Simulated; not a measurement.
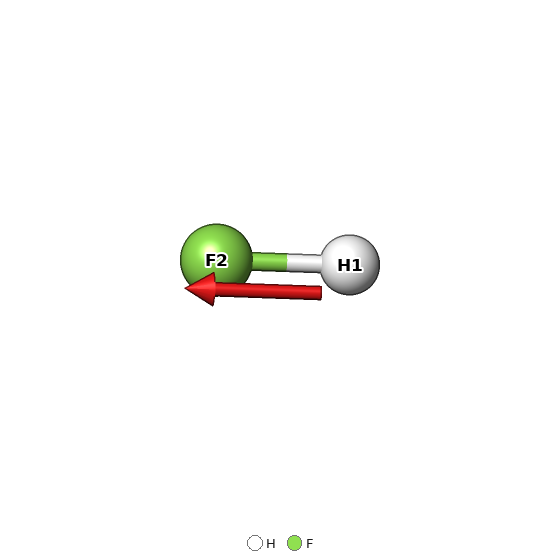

The arrows show one normal mode. Harmonic vibrations computed with RKS PBE0-D4/def2-TZVP at a stationary point of the same level.

### What kind of motion is it?

Mostly F–H stretching.

### At what wavenumber does it lie?

4154 cm⁻¹; it is mode 1 of 1 counted from the lowest.

Timing: the PBE0-D4/def2-TZVP vibrational analysis behind this (2 atoms in its input) took 0.85 s of wall time on 4 threads (processor not recorded). The program was a development build.
